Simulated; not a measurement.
# The stack of 2H-WSSe under 1T-GeBr2, shifted by a third of the diagonal between two gates

How do the bands of the stack of 2H-WSSe under 1T-GeBr2, shifted by a third of the diagonal follow a displacement field between two gates?

Calculated with an electronic-structure code; plane-wave DFT, PBE-D3(BJ), built-in PAW, in the first sound run; inputs show where later runs differ.

## (1) The starting structure

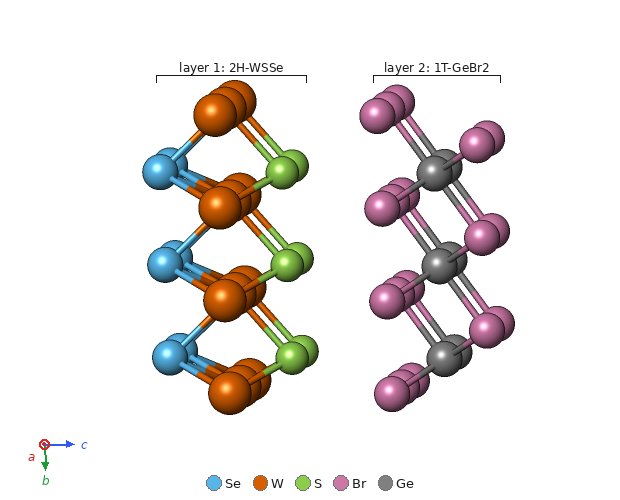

The cell as given, from the side, with the c axis across the page (selenium blue, tungsten orange, sulfur green, bromine pink, germanium grey). 2×3×1 cells are drawn. Bonds to atoms that aren't drawn are left out. Some periodic images of atoms are drawn too.

The cell holds 6 atoms: 1 Se, 1 W, 1 S, 2 Br and 1 Ge. Cell: a = 3.269 Å, b = 3.269 Å, c = 50.008 Å, α = 90.0°, β = 90.0°, γ = 120.0°. Regions: layer 1: 2H-WSSe, 3 atoms (1 Se, 1 W and 1 S); layer 2: 1T-GeBr2, 3 atoms (2 Br and 1 Ge). Vacuum lies along c.

## (2) Relaxation

The starting cell is a guess, so the in-plane lattice and the atoms are relaxed first, with the slab cut off from its images along the normal.

input.yaml reads:

```yaml
crystal:
  lattice:
    - [3.26937, 0.0, 0.0]
    - [-1.634685, 2.8313574744, 0.0]
    - [0.0, 0.0, 50.0079037709]
  atoms:
    - { symbol: Se, position: [0.3333333333, 0.6666666667, 0.4049359896] }
    - { symbol: W, position: [0.0, 0.0, 0.4431443484] }
    - { symbol: S, position: [0.3333333333, 0.6666666667, 0.4770208509] }
    - { symbol: Br, position: [0.0, 0.0, 0.5390110518] }
    - { symbol: Ge, position: [0.3333333333, 0.6666666667, 0.5670375311] }
    - { symbol: Br, position: [0.6666666667, 0.3333333333, 0.5950640104] }
  periodic: [true, true, false]
kpoints:
  mp_grid: { grid: [12, 12, 1] }
hamiltonian:
  xc: pbe
  dispersion: d3bj
scf:
  occupations: { method: fermi_dirac, width: 0.05 }
  convergence: { dr2_threshold: 1.0e-09 }
relax:
  f_tol: 0.004
  max_steps: 90
  cell: {}
output:
  write_potential: true
  write_density: true
  volumetric_format: npy
```

Run with:

```console
> dft run input.yaml --threads 4 --pin off --max-ram 6144MiB --backend cpu --events-out ev --progress --plain --runs-dir out
```

Numbers of over 12 decimals in the logs are rounded to 6 here.

Log:

```text
Warning: relax.cell: scf.convergence.dr2_threshold = 1e-9 eV is looser than the 1.57663092652e-10 eV advised for a relaxation that steers and ends on the stress (1e-10 eV for each atom of the cell: 6, times the square of relax.cell.stress_2d_tol = 0.05 N/m over 19.5 Å (the atoms' height at the walk's start and 5 Å past either face), 2.563e-2 GPa, over a crystal's default 0.05). What an SCF threshold leaves in a stress goes as its square root, and in the free energy as the threshold itself, and one threshold admits the most on a small cell: [figures from the program's tests cut] Set scf.convergence.dr2_threshold to 1.57663092652e-10 eV or tighter. [rest of the remark cut]
Engine: dft, aarch64-unknown-linux-gnu
Pseudopotentials: kind: paw
Pseudopotential: Se, paw, valence charge 16, recommended cutoff 420 eV (normal), Se.paw
Pseudopotential: W, paw, valence charge 14, recommended cutoff 420 eV (normal), W.paw
Pseudopotential: S, paw, valence charge 6, recommended cutoff 420 eV (normal), S.paw
Pseudopotential: Br, paw, valence charge 7, recommended cutoff 420 eV (normal), Br.paw
Pseudopotential: Ge, paw, valence charge 14, recommended cutoff 420 eV (normal), Ge.paw
Functional definition: PBE
  parameter kappa = 0.804
  parameter beta = 0.066725
  exchange = pbe_x(kappa = kappa, mu = beta*pi^2/3)
  correlation = pbe_c(beta = beta)
Crystal: 6 atoms, lattice volume = 462.911 Å³
Basis set: ecut = 420 eV, 9215 PW (Γ), exchange–correlation on 48×48×720 points (8 copies of the dense FFT grid, shifted against one another)
Bands: 39, of which v1, the nominal top of the filled ones, is band 32 counted from 1 (31 counted from 0)
Symmetry: 6 space group operations
Space group: P3m1 (ITA 156), of the structure as read, at distance tolerance 7.7e-5 Å
k-points: 19 of 144 (time reversal used)
Non-local potential: Se, projectors of the file, l = 0: 2, l = 1: 2, l = 2: 3, l = 3: 1
Non-local potential: W, projectors of the file, l = 0: 3, l = 1: 2, l = 2: 2, l = 3: 1
Non-local potential: S, projectors of the file, l = 0: 2, l = 1: 2, l = 2: 2
Non-local potential: Br, projectors of the file, l = 0: 2, l = 1: 2, l = 2: 2
Non-local potential: Ge, projectors of the file, l = 0: 2, l = 1: 2, l = 2: 3, l = 3: 1
PAW form: soft (Blöchl's): semilocal exchange-correlation on the pseudo side does not see the compensation charge
PAW one-centre angular grid: Se, 590 points (default); XC on 64 Gauss nodes
PAW one-centre angular grid: W, 590 points (default); XC on 64 Gauss nodes
PAW one-centre angular grid: S, 110 points (default); XC on 64 Gauss nodes
PAW one-centre angular grid: Br, 110 points (default); XC on 64 Gauss nodes
PAW one-centre angular grid: Ge, 590 points (default); XC on 64 Gauss nodes
Initial density: superposition of atomic densities (neutral atoms: chi_scale 0, normalization atom), corrected by the library's trained network
Initial wavefunctions: pseudopotential atomic-orbital guess
Functional: x = pbe(κ = 0.804, μ = 0.219515), c = pbe(β = 0.066725)
SCF iter   1: F=—  HF=-26617.798021 eV  |F-HF|=—  |Δ(HF+E_count)|=         —  Δρ=4.38e-3  dr2=4.66e0  ethr=1.77e-3  ⟨swp⟩=17.6  Hψ=5548  notcnv=0
preconditioner: auto → LDOS  [metal: Δε(μ)=0.022 eV  Ē_g=9.645 eV  σ=0.050 eV  W_gap=0.11  n_scr=30 (ndim 8)  ℏωp=10.3 eV  f_vac=0.733  D(μ)=3.62/eV (n_scr^D=18)  β→1.0]
SCF iter   2: F=—  HF=-26617.729627 eV  |F-HF|=—  |Δ(HF+E_count)|=   6.84e-2  Δρ=1.57e-3  dr2=3.39e-1  ethr=1.77e-3  ⟨swp⟩=2.5  Hψ=1009  notcnv=0  defer=10
SCF iter   3: F=—  HF=-26617.724782 eV  |F-HF|=—  |Δ(HF+E_count)|=   4.84e-3  Δρ=1.09e-3  dr2=2.37e-2  ethr=5.30e-4  ⟨swp⟩=3.6  Hψ=1191  notcnv=0  defer=10
SCF iter   4: F=—  HF=-26617.720245 eV  |F-HF|=—  |Δ(HF+E_count)|=   4.54e-3  Δρ=3.29e-4  dr2=3.86e-3  ethr=3.71e-5  ⟨swp⟩=3.2  Hψ=1543  notcnv=0  defer=10
SCF iter   5: F=—  HF=-26617.720011 eV  |F-HF|=—  |Δ(HF+E_count)|=   2.34e-4  Δρ=9.58e-5  dr2=3.54e-4  ethr=6.03e-6  ⟨swp⟩=2.7  Hψ=1179  notcnv=0  defer=10
SCF iter   6: F=—  HF=-26617.720011 eV  |F-HF|=—  |Δ(HF+E_count)|=   4.25e-8  Δρ=4.07e-5  dr2=2.22e-5  ethr=5.53e-7  ⟨swp⟩=2.4  Hψ=1248  notcnv=0  defer=10
SCF iter   7: F=—  HF=-26617.719998 eV  |F-HF|=—  |Δ(HF+E_count)|=   1.29e-5  Δρ=2.53e-5  dr2=6.71e-6  ethr=3.46e-8  ⟨swp⟩=3.0  Hψ=1514  notcnv=0  defer=10
SCF iter   8: F=—  HF=-26617.719997 eV  |F-HF|=—  |Δ(HF+E_count)|=   6.11e-7  Δρ=6.11e-6  dr2=2.81e-7  ethr=1.05e-8  ⟨swp⟩=2.8  Hψ=1227  notcnv=0  defer=10
SCF iter   9: F=—  HF=-26617.719890 eV  |F-HF|=—  |Δ(HF+E_count)|=   1.07e-4  Δρ=2.11e-6  dr2=3.52e-8  ethr=4.39e-10  ⟨swp⟩=3.5  Hψ=1623  notcnv=0  defer=10
SCF iter  10: F=—  HF=-26617.719890 eV  |F-HF|=—  |Δ(HF+E_count)|=   2.23e-8  Δρ=4.54e-7  dr2=2.27e-9  ethr=5.49e-11  ⟨swp⟩=3.3  Hψ=1525  notcnv=0  defer=10
SCF iter  11: F=-26617.719890 eV  HF=-26617.719890 eV  |F-HF|=2.40e-10  |Δ(HF+E_count)|=   5.85e-9  Δρ=1.48e-7  dr2=3.24e-10  ethr=1.56e-12  ⟨swp⟩=12.9  Hψ=6201  notcnv=0
SCF 1 converged in 11 iterations: F = -26617.719890 eV  dr2 = 3.24e-10
  greatest PAW one-centre occupation: 1.000 electrons in one spin orbital (limit 2), on the Se atom at site 0 (counted from 0), in its partial waves of l = 2
relax step   1: F+E_penalty+E_count = -26617.71989041 eV  Δ(F+E_penalty+E_count) = +0.000e0 eV  max|allowed force component| = 6.053e0 eV/Å  Δτ_max = 0.0000 Å  P = +27.612 N/m  Ω = 462.911 Å³  fix = [c, alpha, beta]  reactions: c +0.000 N/m  (11 SCF iters, accepted)
Crystal: 6 atoms, lattice volume = 473.068 Å³
Basis set: ecut = 420 eV, 9371 PW (Γ), exchange–correlation on 48×48×720 points (8 copies of the dense FFT grid, shifted against one another)
Initial density: handed on by an earlier stage of this run
Initial wavefunctions: those handed on with the density
iter 1 solved again at ethr=4.94e-4 eV; its pass at ethr=3.10e-3 eV (dr2=3.16e-1 eV) is discarded
SCF iter   1: F=—  HF=-26620.348442 eV  |F-HF|=—  |Δ(HF+E_count)|=         —  Δρ=4.72e-3  dr2=3.23e-1  ethr=4.94e-4  ⟨swp⟩=2.1  Hψ=5757  notcnv=0
preconditioner: auto → Resta (q_TF=auto, 1.955 Å⁻¹)  ε∞=2.2  [insulator: Δε(μ)=0.975 eV  Ē_g=9.550 eV  σ=0.050 eV  W_gap=1.00  n_scr=30 (ndim 8)  ℏωp=10.2 eV  f_vac=0.733  D(μ)=0.00/eV (n_scr^D=0)  ε∞_Penn≈2.2  vacuum switching on, ρ_ref=6.6e-3 e/Å³]
SCF iter   2: F=—  HF=-26620.336724 eV  |F-HF|=—  |Δ(HF+E_count)|=   1.17e-2  Δρ=3.34e-3  dr2=9.27e-1  ethr=4.94e-4  ⟨swp⟩=5.2  Hψ=1855  notcnv=0  defer=11  recentre
preconditioner: auto → LDOS  [metal: Δε(μ)=0.058 eV  Ē_g=9.455 eV  σ=0.050 eV  W_gap=0.28  n_scr=30 (ndim 8)  ℏωp=10.2 eV  f_vac=0.733  D(μ)=1.48/eV (n_scr^D=10)  β→1.0]
[...]
SCF 3 converged in 13 iterations: F = -26621.415354 eV  dr2 = 2.69e-10
relax step   3: F+E_penalty+E_count = -26621.41535386 eV  Δ(F+E_penalty+E_count) = -1.131e0 eV  max|allowed force component| = 1.221e0 eV/Å  Δτ_max = 0.1949 Å  P = +8.795 N/m  Ω = 484.799 Å³  energy of the carried Pulay correction = -9.418e-4 eV  fix = [c, alpha, beta]  reactions: c +0.000 N/m  (13 SCF iters, accepted)
[...]
relax step   4: F+E_penalty+E_count = -26621.66712659 eV  Δ(F+E_penalty+E_count) = -2.518e-1 eV  max|allowed force component| = 3.543e-1 eV/Å  Δτ_max = 0.1933 Å  P = +1.880 N/m  Ω = 505.696 Å³  energy of the carried Pulay correction = -1.801e-3 eV  fix = [c, alpha, beta]  reactions: c +0.000 N/m  (12 SCF iters, accepted)
[...]
relax step   5: F+E_penalty+E_count = -26621.67997706 eV  Δ(F+E_penalty+E_count) = -1.285e-2 eV  max|allowed force component| = 1.126e-1 eV/Å  Δτ_max = 0.1121 Å  P = -0.084 N/m  Ω = 510.261 Å³  energy of the carried Pulay correction = -1.984e-3 eV  fix = [c, alpha, beta]  reactions: c -0.000 N/m  (12 SCF iters, accepted)
[...]
relax step   6: F+E_penalty+E_count = -26621.68585584 eV  Δ(F+E_penalty+E_count) = -5.879e-3 eV  max|allowed force component| = 2.540e-2 eV/Å  Δτ_max = 0.0638 Å  P = +0.035 N/m  Ω = 510.151 Å³  energy of the carried Pulay correction = -1.980e-3 eV  fix = [c, alpha, beta]  reactions: c +0.000 N/m  (11 SCF iters, accepted)
[...]
relax step   7: F+E_penalty+E_count = -26621.68607550 eV  Δ(F+E_penalty+E_count) = -2.197e-4 eV  max|allowed force component| = 8.567e-3 eV/Å  Δτ_max = 0.0142 Å  P = -0.003 N/m  Ω = 510.311 Å³  energy of the carried Pulay correction = -1.986e-3 eV  fix = [c, alpha, beta]  reactions: c -0.000 N/m  (10 SCF iters, accepted)
[...]
relax step   8: F+E_penalty+E_count = -26621.68607968 eV  Δ(F+E_penalty+E_count) = -4.180e-6 eV  max|allowed force component| = 1.133e-3 eV/Å  Δτ_max = 0.0018 Å  P = -0.000 N/m  Ω = 510.342 Å³  energy of the carried Pulay correction = -1.987e-3 eV  fix = [c, alpha, beta]  reactions: c -0.000 N/m  (8 SCF iters, accepted)
Initial wavefunctions: pseudopotential atomic-orbital guess (no wavefunctions were taken with the density)
iter 1 solved again at ethr=4.84e-7 eV; its pass at ethr=3.10e-3 eV (dr2=3.10e-4 eV) is discarded
SCF iter   1: F=—  HF=-26621.659747 eV  |F-HF|=—  |Δ(HF+E_count)|=         —  Δρ=6.07e-4  dr2=5.39e-5  ethr=4.84e-7  ⟨swp⟩=6.1  Hψ=8086  notcnv=0
preconditioner: auto → Resta (q_TF=auto, 1.930 Å⁻¹)  ε∞=2.3  [insulator: Δε(μ)=0.341 eV  Ē_g=8.647 eV  σ=0.050 eV  W_gap=0.94  n_scr=30 (ndim 8)  ℏωp=9.9 eV  f_vac=0.724  D(μ)=0.03/eV (n_scr^D=0)  ε∞_Penn≈2.3  vacuum switching on, ρ_ref=5.4e-3 e/Å³]
SCF iter   2: F=—  HF=-26621.679502 eV  |F-HF|=—  |Δ(HF+E_count)|=   1.98e-2  Δρ=3.05e-4  dr2=1.95e-5  ethr=8.43e-8  ⟨swp⟩=3.3  Hψ=1330  notcnv=0
SCF iter   3: F=—  HF=-26621.686353 eV  |F-HF|=—  |Δ(HF+E_count)|=   6.85e-3  Δρ=1.18e-4  dr2=6.83e-6  ethr=3.05e-8  ⟨swp⟩=3.0  Hψ=1255  notcnv=0
SCF iter   4: F=—  HF=-26621.687891 eV  |F-HF|=—  |Δ(HF+E_count)|=   1.54e-3  Δρ=2.19e-5  dr2=8.74e-6  ethr=1.07e-8  ⟨swp⟩=2.8  Hψ=1171  notcnv=0
SCF iter   5: F=—  HF=-26621.687948 eV  |F-HF|=—  |Δ(HF+E_count)|=   5.70e-5  Δρ=9.11e-6  dr2=3.79e-7  ethr=1.07e-8  ⟨swp⟩=2.1  Hψ=917  notcnv=0
SCF iter   6: F=—  HF=-26621.687851 eV  |F-HF|=—  |Δ(HF+E_count)|=   9.71e-5  Δρ=3.62e-6  dr2=1.34e-7  ethr=5.93e-10  ⟨swp⟩=3.3  Hψ=1344  notcnv=0
SCF iter   7: F=—  HF=-26621.687854 eV  |F-HF|=—  |Δ(HF+E_count)|=   3.10e-6  Δρ=1.20e-6  dr2=9.21e-9  ethr=2.09e-10  ⟨swp⟩=2.5  Hψ=1077  notcnv=0
SCF iter   8: F=—  HF=-26621.687854 eV  |F-HF|=—  |Δ(HF+E_count)|=   3.84e-7  Δρ=6.52e-7  dr2=1.05e-8  ethr=1.44e-11  ⟨swp⟩=3.1  Hψ=1481  notcnv=0
SCF iter   9: F=-26621.687854 eV  HF=-26621.687854 eV  |F-HF|=2.84e-9  |Δ(HF+E_count)|=   3.01e-8  Δρ=2.10e-7  dr2=3.11e-10  ethr=1.56e-12  ⟨swp⟩=13.6  Hψ=6830  notcnv=0
SCF 9 converged in 9 iterations: F = -26621.687854 eV  dr2 = 3.11e-10
relax step   9: F+E_penalty+E_count = -26621.68785422 eV  Δ(F+E_penalty+E_count) = -1.775e-3 eV  max|allowed force component| = 7.356e-4 eV/Å  Δτ_max = 0.0000 Å  P = +0.005 N/m  Ω = 510.342 Å³  fix = [c, alpha, beta]  reactions: c +0.000 N/m  stress off target by 4.81e-3 N/m on what of the cell is left free  SCF on the basis re-selected at this cell (its energy is not comparable with the rows above)  (9 SCF iters)
basis re-selected at this cell: Δ(F+E_penalty+E_count) = -1.775e-3 eV, ΔP = +0.005 N/m vs the last step (what re-selecting the basis moved, of the pressure what is left beyond the Pulay correction that the steps carried, after the strain that the cell walked since its last selection, with what the two solves' SCF thresholds leave and, on support functions, any second-order correction that the steps lacked; it is no m [...]
SCF converged after 9 iterations
Free energy (F): -26621.687854 eV
Harris-Foulkes:  -26621.687854 eV  (|F-HF|=2.84e-9)
Internal energy: -26621.687463 eV  (E = F + TS)
E sigma→0 (E₀):  -26621.687659 eV
Entropy (-TS):   -0.000391 eV (-0.065 meV/atom)
Fermi energy:    -4.722442 eV
--- Per-component energies (eV) ---
  E_band       = -1648.521650
  E_kinetic    = 1050.518027
  E_local      = -307804.366417  (includes V_loc(G=0)·N_el)
  E_nonlocal   = -12.602033
  E_hartree    = 153023.250807
  E_xc         = -1071.726929
  E_vxc        = -694.508741  (∫ρ·V_xc dr)
  E_paw        = -17580.232810  (= ΣΔE_a)
  E_vpaw       = -234.061287  (= ΣTr[D̂ρ^β])
  E_aug_tail   = -0.000384  (compensation charges beyond the density's cutoff)
  E_ewald      = 145775.273077
  E_disp       = -1.800801  (pairwise vdW)
  E_smearing   = -0.000391  (= −TS)
  E_closure    = -0.000000  (closes the sum)
  Σ components = -26621.687854   (vs F -26621.687854, Δ=0.00e0)
--- Forces (eV/Å), atoms counted from 1 ---
  atom   1  Se    -0.00000000    -0.00000000    -0.00073601
  atom   2  W      0.00000000     0.00000000     0.00052117
  atom   3  S      0.00000000    -0.00000000     0.00007637
  atom   4  Br     0.00000000     0.00000000     0.00003128
  atom   5  Ge     0.00000000    -0.00000000     0.00004175
  atom   6  Br    -0.00000000    -0.00000000     0.00006272
  max |Σ_I F_I| component: 2.71e-6 eV/Å
--- 2D stress c σ (N/m, compression-positive) ---
        0.004815       0.000000       0.000000
        0.000000       0.004815      -0.000000
        0.000000      -0.000000       0.000000
  P = ½ c Tr σ = 0.0048 N/m
--- Band table (eV; the first three rows and the last of 19) ---
  k-point 0: bands = [... 28 lower, -6.0511, -6.0511, -5.8004, -4.8863, -3.0375, -3.0375, -2.7128, -2.7128, ... 3 higher]
  k-point 1: bands = [... 28 lower, -6.3161, -6.0826, -5.5371, -5.0058, -3.1807, -2.8748, -2.8714, -2.8055, ... 3 higher]
  k-point 2: bands = [... 28 lower, -6.6452, -6.2386, -5.5954, -5.3121, -3.3805, -3.0782, -2.9623, -2.4321, ... 3 higher]
  k-point 18: bands = [... 28 lower, -8.1404, -7.4972, -6.5919, -5.6817, -4.5458, -3.0728, -3.0354, -2.2504, ... 3 higher]
  the weakly bound empty levels are not read free of the cell's end (no_gap_told)
--- Relaxed structure (8 steps of the walk, 8 accepted, 1 SCFs on fresh bases) ---
  F+E_penalty+E_count = -26621.68785422 eV   max|allowed force component| = 7.356e-4 eV/Å   (the final SCF, on the basis selected at the relaxed cell)
  cell:  # Å, volume = 510.3420 Å³
    - [3.432780, 0, 0]
    - [-1.716390, 2.972875, 0]
    - [0, 0, 50.0079037709]
  atoms:
    - { symbol: Se, position: [0.333333, 0.666667, 0.407326] }
    - { symbol: W, position: [-1.2335811382928874e-17, -3.083952846216894e-17, 0.440250] }
    - { symbol: S, position: [0.333333, 0.666667, 0.469640] }
    - { symbol: Br, position: [-1.2335811382928856e-17, -3.0839528462168905e-17, 0.531730] }
    - { symbol: Ge, position: [0.333333, 0.666667, 0.569649] }
    - { symbol: Br, position: [0.666667, 0.333333, 0.607619] }
```

Run time: 1.7 min. Hardware: 4 threads of Arm Neoverse V2, shared host; peak memory 1.1 GiB; 6.5 min of CPU time.

Step by step:

```tsv
step	energy less that of the first step (eV)	largest force component (eV/Å)	volume (Å³)
1	0.0000	6.0534	462.91
2	-2.5642	3.3375	473.07
3	-3.6955	1.2209	484.80
4	-3.9472	0.3543	505.70
5	-3.9601	0.1126	510.26
6	-3.9660	0.0254	510.15
7	-3.9662	0.0086	510.31
8	-3.9662	0.0011	510.34
9*	-3.9680	0.0007	510.34
```

Relaxation steps marked * repeat the geometry before them on a plane-wave basis chosen anew for their cell, so energy and pressure can jump there.

The run keeps the 6 symmetry operations that it works with, so distortions that break them were not tested.

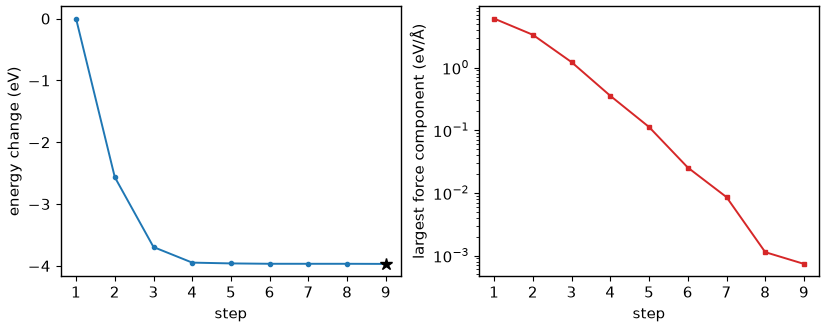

Energy and largest force along the relaxation. Stars mark steps on a basis chosen anew.

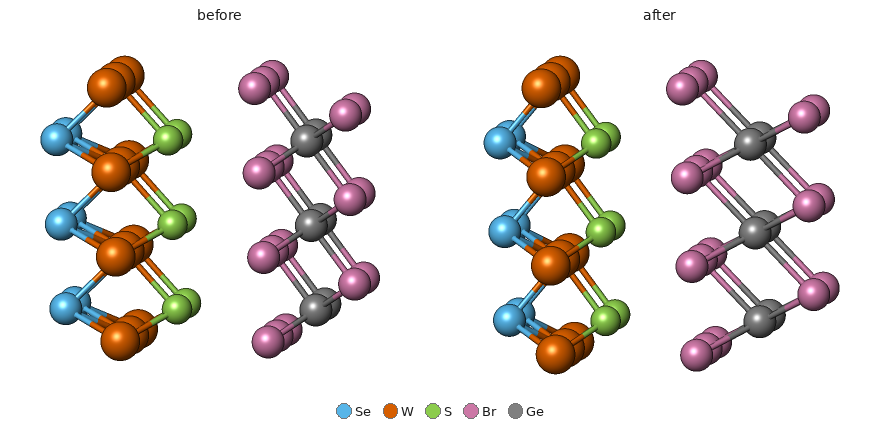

Before and after, at one scale. Bonds to atoms that aren't drawn are left out.

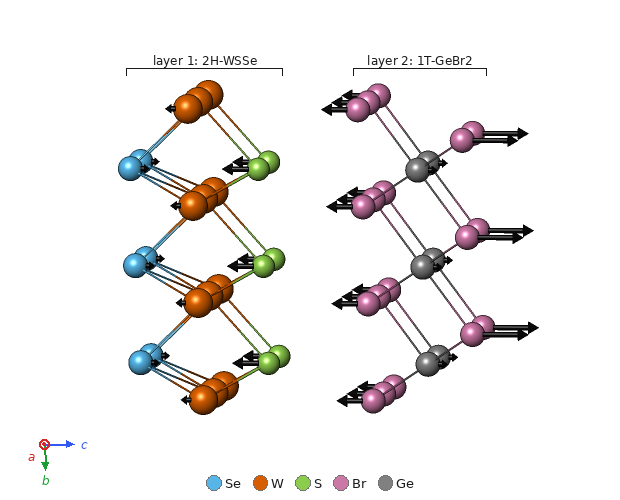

Displacements in the relaxation, exaggerated, measured against the changing cell; the longest in the cell stands for 0.63 Å. Bonds to atoms that aren't drawn are left out. 2×3×1 cells are drawn. Some periodic images of atoms are drawn too.

```tsv
cell as run	before	after	change
a (Å)	3.269	3.433	+5.0 %
b (Å)	3.269	3.433	+5.0 %
```

The atoms that moved most (Å, along periodic axes as changes of fractional coordinates times the final cell, across vacuum about the mean position):

```tsv
atom	dx	dy	dz	length
Br6	0.000	0.000	0.628	0.628
S3	0.000	0.000	-0.369	0.369
Br4	0.000	0.000	-0.364	0.364
W2	0.000	0.000	-0.145	0.145
Ge5	0.000	0.000	0.131	0.131
Se1	0.000	0.000	0.120	0.120
```

The relaxed structure:

```cif
data_structure
_symmetry_space_group_name_H-M 'P 1'
_symmetry_Int_Tables_number 1
_cell_length_a 3.4328
_cell_length_b 3.4328
_cell_length_c 50.0079
_cell_angle_alpha 90.000
_cell_angle_beta 90.000
_cell_angle_gamma 120.000
_cell_volume 510.34
loop_
_atom_site_label
_atom_site_type_symbol
_atom_site_fract_x
_atom_site_fract_y
_atom_site_fract_z
_atom_site_occupancy
Se1 Se 0.33333 0.66667 0.40733 1
W2 W 0.00000 0.00000 0.44025 1
S3 S 0.33333 0.66667 0.46964 1
Br4 Br 0.00000 0.00000 0.53173 1
Ge5 Ge 0.33333 0.66667 0.56965 1
Br6 Br 0.66667 0.33333 0.60762 1
```

This step gave:

```yaml
energy_at_zero_smearing: -26621.6877 eV
```

The lattice constant a goes from 3.269 to 3.433 Å.

(Continued in part 2 of 4.)

[Logs are printed without paths, hosts, clocks, repeated set-up lines and the standing remarks that a program may print on its own settings, such as how far it seeks lower states.]

[Hosts, paths, dates, database ids (printed as entryN), source tags and the programs' standing remarks are cut or masked in the printed files.]

[Maps of the electrostatic potential energy from the program leave out the sawtooth potential of an applied field or a dipole correction, so their vacuum need not be flat; planar profiles and work functions include it.]
